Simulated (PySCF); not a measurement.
# Two runs on TbH2O2

System: TbH2O2, charge +1.
Method of the first run: RKS PBE0, Tb lcecp-1-SVP with ECP54, O def2-SVP, H def2-SVP; non-relativistic Hamiltonian with a scalar-relativistic core potential; density fitting (PySCF 2.14.0).

Text and figures count atoms from 1; the logs count them from 0 in places.

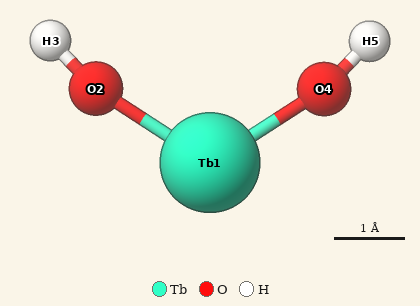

The structure (ball-and-stick view, seen at a tilt; atoms are numbered from 1 in the order of the input). Sticks mark near contacts.

## Input file, the first run
```python
mol = gto.M(atom='''
Tb     0.00000    -0.00000    -0.19976
O      1.63303    -0.03438     0.89162
H      2.28545    -0.04811     1.59959
O     -1.63303     0.03438     0.89162
H     -2.28545     0.04811     1.59959''',
    basis={'Tb': 'lcecp-1-SVP', 'O': 'def2-SVP', 'H': 'def2-SVP'},
    ecp={'Tb': 'lcecp-1-SVP'},
    charge=1, spin=0)
mf = dft.RKS(mol, xc='PBE0')
mf.grids.atom_grid = (50, 194)  # f atoms: at least (60, 302), unpruned
mf = mf.density_fit()  # Tb AutoAux, O def2-universal-JKFIT, H def2-universal-JKFIT
mf.conv_tol = 1e-08; mf.max_cycle = 55
mf.kernel(dm0)
```

The script is an equivalent of the set-up of the self-consistent field. The run itself was carried out by a driver, which started from the orbitals of the step before it where there was one and computed the further properties.

Command:
```bash
OMP_NUM_THREADS=2 python <driver script>
```

Hardware: 2 threads of Arm Neoverse V2, 24 GiB of memory available, shared host.

## Output (the first run)
```
init E= -187.549209566177
  HOMO = -0.685679387156904  LUMO = -0.310401165901649  gap/eV = 10.21184
cycle= 1 E= -187.401071663084  delta_E= 0.148  |g|= 1.31  |ddm|= 2.36
  HOMO = -0.274208817155285  LUMO = -0.27176868859401  gap/eV = 0.06640
cycle= 2 E= -182.968592358563  delta_E= 4.43  |g|= 4.15  |ddm|= 4.33
  HOMO = -0.496701454274953  LUMO = -0.222475657954284  gap/eV = 7.46206
cycle= 3 E= -187.717161962408  delta_E= -4.75  |g|= 0.287  |ddm|= 4.04
  HOMO = -0.502443720342611  LUMO = -0.272662998036033  gap/eV = 6.25265
cycle= 4 E= -187.745035695953  delta_E= -0.0279  |g|= 0.0803  |ddm|= 0.532
  HOMO = -0.497624491229819  LUMO = -0.257680283201594  gap/eV = 6.52921
cycle= 5 E= -187.746622743038  delta_E= -0.00159  |g|= 0.0105  |ddm|= 0.096
  HOMO = -0.499545187827375  LUMO = -0.25689260201068  gap/eV = 6.60291
cycle= 6 E= -187.74664740798  delta_E= -2.47e-05  |g|= 0.00394  |ddm|= 0.0134
  HOMO = -0.499811130230922  LUMO = -0.256846959094627  gap/eV = 6.61139
cycle= 7 E= -187.74665077132  delta_E= -3.36e-06  |g|= 0.000652  |ddm|= 0.00327
  HOMO = -0.499897634024596  LUMO = -0.256856893970284  gap/eV = 6.61348
cycle= 8 E= -187.746650861378  delta_E= -9.01e-08  |g|= 8.7e-05  |ddm|= 0.00044
  HOMO = -0.499903696360502  LUMO = -0.256856081672733  gap/eV = 6.61366
cycle= 9 E= -187.746650863159  delta_E= -1.78e-09  |g|= 1.1e-05  |ddm|= 7.28e-05
  HOMO = -0.499906590741169  LUMO = -0.256855664934484  gap/eV = 6.61375
Extra cycle  E= -187.746650863102  delta_E= 5.66e-11  |g|= 2.04e-05  |ddm|= 2.2e-05
converged SCF energy = -187.746650863102
```

The input of the second run differs as follows (lines with − go, lines with + come):
```diff
-Tb     0.00000    -0.00000    -0.19976
-O      1.63303    -0.03438     0.89162
-H      2.28545    -0.04811     1.59959
-O     -1.63303     0.03438     0.89162
-H     -2.28545     0.04811     1.59959''',
+Tb     0.00000     0.00000     0.00000
+O      1.97600     0.00000     0.88430
+H      2.93550    -0.09060     0.94340
+O     -1.97600     0.00000     0.88430
+H     -2.93550     0.09060     0.94340''',
```

Predict how the results change.

With the same method and basis, the second run lies 24.8 kcal/mol higher. The HOMO goes from −13.60 to −12.76 eV. The LUMO goes from −6.99 to −7.66 eV. The SCF takes 10 iterations against 9.

## Output (the second run)
```
init E= -187.402398474542
  HOMO = -0.644323620218765  LUMO = -0.311715013434171  gap/eV = 9.05074
cycle= 1 E= -187.336868378059  delta_E= 0.0655  |g|= 1.31  |ddm|= 2.22
  HOMO = -0.314563138234732  LUMO = -0.266584023940763  gap/eV = 1.30558
cycle= 2 E= -178.654945201676  delta_E= 8.68  |g|= 5.01  |ddm|= 5.26
  HOMO = -0.446197484950584  LUMO = -0.221458567255738  gap/eV = 6.11546
cycle= 3 E= -187.664723832214  delta_E= -9.01  |g|= 0.334  |ddm|= 5.04
  HOMO = -0.471518243280437  LUMO = -0.29777337833657  gap/eV = 4.72784
cycle= 4 E= -187.705216140906  delta_E= -0.0405  |g|= 0.0892  |ddm|= 0.64
  HOMO = -0.466534076405582  LUMO = -0.28290914117175  gap/eV = 4.99669
cycle= 5 E= -187.707143261339  delta_E= -0.00193  |g|= 0.0124  |ddm|= 0.102
  HOMO = -0.468345170342759  LUMO = -0.281658865167483  gap/eV = 5.07999
cycle= 6 E= -187.707175203344  delta_E= -3.19e-05  |g|= 0.00547  |ddm|= 0.0138
  HOMO = -0.468763453657332  LUMO = -0.281632611514784  gap/eV = 5.09209
cycle= 7 E= -187.707181379875  delta_E= -6.18e-06  |g|= 0.00161  |ddm|= 0.0037
  HOMO = -0.468927710400923  LUMO = -0.281595956857039  gap/eV = 5.09756
cycle= 8 E= -187.707181959442  delta_E= -5.8e-07  |g|= 0.000256  |ddm|= 0.00112
  HOMO = -0.468942476762177  LUMO = -0.281582209442017  gap/eV = 5.09833
cycle= 9 E= -187.707181976026  delta_E= -1.66e-08  |g|= 2.34e-05  |ddm|= 0.000245
  HOMO = -0.46894553215634  LUMO = -0.281582369439201  gap/eV = 5.09841
cycle= 10 E= -187.70718197616  delta_E= -1.35e-10  |g|= 3.48e-06  |ddm|= 2.66e-05
  HOMO = -0.468944641216  LUMO = -0.281582733188098  gap/eV = 5.09838
Extra cycle  E= -187.707181976151  delta_E= 8.87e-12  |g|= 7.12e-06  |ddm|= 7.99e-06
converged SCF energy = -187.707181976151
```

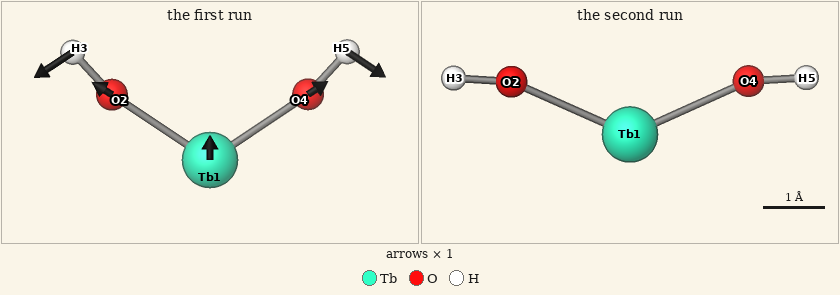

The two input geometries at one scale (ball-and-stick view, seen at a tilt). The black arrows on the first give the shifts of the atoms after the best rigid fit, at true length. The largest moves after the best rigid fit, 0.78 Å, are those of H3 and H5. Largest moves by element: H 0.78 Å, Tb 0.43 Å, O 0.41 Å. Among the contacts that change: Tb1–O2 1.964 → 2.165 Å.

## The two runs side by side

| quantity | the first run | the second run |
| --- | --- | --- |
| outcome | converged | converged |
| total energy (hartree) | −187.746651 | −187.707182 |
| HOMO (eV) | −13.60 | −12.76 |
| LUMO (eV) | −6.99 | −7.66 |
| SCF iterations | 9 | 10 |
| basis functions | 71 | 71 |
| wall time (shared host) | 0.7 s | 2.3 s |
